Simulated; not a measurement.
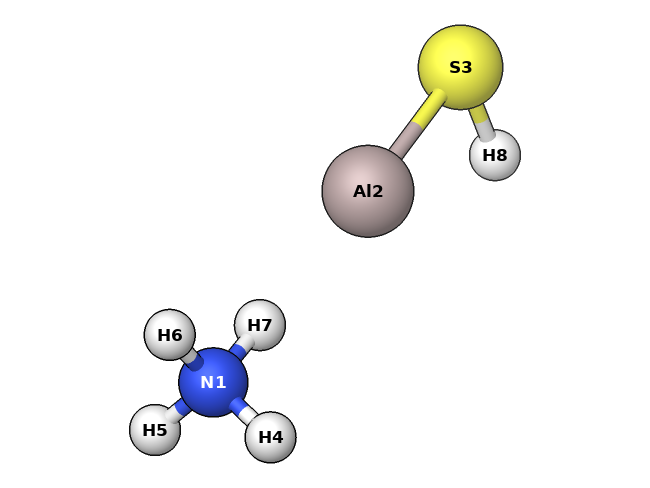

Numbered structure. The species has charge +1 and is a spin singlet. The geometry was computed by an optimisation with PBE0-D4/def2-TZVP. No frequency run is at hand to confirm it as a minimum.

Which atoms are bonded, and how long are the bonds?

| bond | length (Å) |
| --- | --- |
| N1–H4 | 1.021 |
| N1–H5 | 1.021 |
| N1–H6 | 1.021 |
| N1–H7 | 1.066 |
| Al2–S3 | 2.176 |
| S3–H8 | 1.350 |

The PBE0-D4/def2-TZVP run behind this (8 atoms in its input) needed 16 s on 2 threads of Intel Xeon Platinum 8375C. The host was shared, so the time is rough. The program was a development build.
